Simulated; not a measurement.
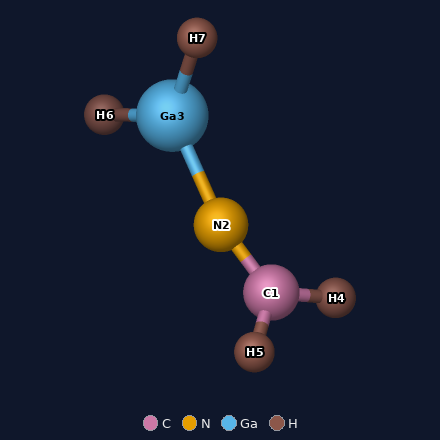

The system is CH₄GaN (SMILES C=[N][GaH2]) with the probe H2O; the picture shows it without the atoms that are moved over the map. 
- The probe is moved over a plane parallel to the molecule's main plane, 3.70 Å above it.
- The first coordinate is: x of the probe's O atom; the second: y of the probe's O atom.
- Nothing is relaxed (molecule and probe rigid, the probe upright with O nearest the plane).
- The scan uses a 15 × 13 grid.
- Energies are in cm⁻¹, from the lowest grid point.
- Level of theory: RKS B3LYP-D4/def2-SVPD.

Range: x of the probe's O atom from −3.43 to 3.43 Å; y of the probe's O atom from −2.94 to 2.94 Å.

What will the energy surface look like?

Answer. The lowest grid point is at x of the probe's O atom = 2.45 Å, y of the probe's O atom = 0.49 Å. The highest grid point, x of the probe's O atom = −1.96 Å, y of the probe's O atom = 0.00 Å, lies 744 cm⁻¹ above the lowest. Fitted over the points near the minimum, the curvatures are about 0.0093 and 0.016 eV/Å² along the soft and the stiff direction.

| y of the probe's O atom ↓, x of the probe's O atom → | −3.43 | −2.94 | −2.45 | −1.96 | −1.47 | −0.98 | −0.49 | 0.00 | 0.49 | 0.98 | 1.47 | 1.96 | 2.45 | 2.94 | 3.43 |
| --- | --- | --- | --- | --- | --- | --- | --- | --- | --- | --- | --- | --- | --- | --- | --- |
| 2.94 | 242 | 225 | 207 | 191 | 180 | 173 | 172 | 174 | 173 | 167 | 159 | 154 | 155 | 163 | 177 |
| 2.45 | 232 | 216 | 199 | 182 | 164 | 152 | 148 | 148 | 146 | 137 | 126 | 118 | 120 | 132 | 151 |
| 1.96 | 229 | 229 | 227 | 210 | 178 | 144 | 125 | 121 | 118 | 107 | 91 | 80 | 82 | 97 | 123 |
| 1.47 | 242 | 285 | 322 | 311 | 245 | 162 | 110 | 96 | 93 | 81 | 60 | 45 | 45 | 64 | 96 |
| 0.98 | 270 | 384 | 487 | 488 | 368 | 210 | 110 | 82 | 79 | 66 | 40 | 18 | 16 | 36 | 72 |
| 0.49 | 299 | 488 | 658 | 672 | 498 | 267 | 123 | 84 | 83 | 69 | 36 | 7 | 0 | 20 | 58 |
| 0.00 | 312 | 529 | 724 | 744 | 553 | 299 | 144 | 104 | 104 | 88 | 50 | 15 | 3 | 20 | 57 |
| −0.49 | 302 | 478 | 637 | 653 | 497 | 290 | 166 | 137 | 138 | 120 | 80 | 41 | 25 | 37 | 69 |
| −0.98 | 277 | 377 | 469 | 477 | 383 | 260 | 190 | 179 | 181 | 161 | 121 | 82 | 63 | 69 | 93 |
| −1.47 | 257 | 293 | 328 | 330 | 290 | 242 | 219 | 222 | 224 | 204 | 167 | 130 | 109 | 108 | 124 |
| −1.96 | 252 | 254 | 259 | 258 | 251 | 246 | 251 | 263 | 263 | 244 | 211 | 177 | 156 | 150 | 158 |
| −2.45 | 261 | 253 | 248 | 248 | 253 | 264 | 280 | 292 | 293 | 276 | 248 | 220 | 199 | 189 | 190 |
| −2.94 | 273 | 266 | 262 | 263 | 270 | 284 | 300 | 311 | 311 | 298 | 276 | 252 | 232 | 221 | 218 |

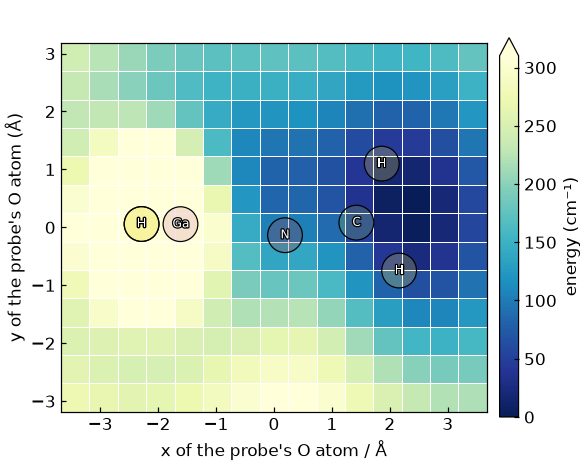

The picture shows one coloured cell a grid point, labelled circles for the molecule's atoms, projected on the plane, one colour for all values above the top of the scale.

The whole map (195 points run) took 52 min on 1 thread of Arm Neoverse N1, with other jobs on the host.
